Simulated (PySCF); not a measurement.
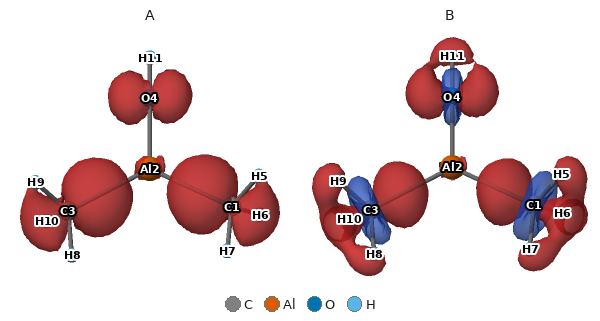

*C2H7AlO, SMILES `C[Al](C)O`. The Fukui function f⁻ from two separate SCF calculations and the density of the HOMO, at ±0.03 e/Å³ (red positive, blue negative).*

Computed with PySCF, PBE/def2-TZVP, geometry: GFN2-xTB. No frequency check shows the geometry to be a minimum.

> Which panel is which, and how good is the frozen-orbital picture?

B is f⁻ (it has negative regions), A the HOMO density. The HOMO lies on C1 and C3 (26 % each), Al2 (16 %) and O4 (15 %); f⁻ (Hirshfeld-condensed) is largest on Al2 (0.17), C1 and C3 (0.14 each) and O4 (0.12); the vertical ionisation energy is 8.98 eV (the stability of the cation's solution wasn't checked). Relaxation shifts 27 % of the electron between atoms. The orbital energy is −6.00 eV.

Run time: the PySCF run behind this (11 atoms in its input) took 1.8 min of wall time on one thread of Arm Neoverse N1. The host was shared, so the time is rough.
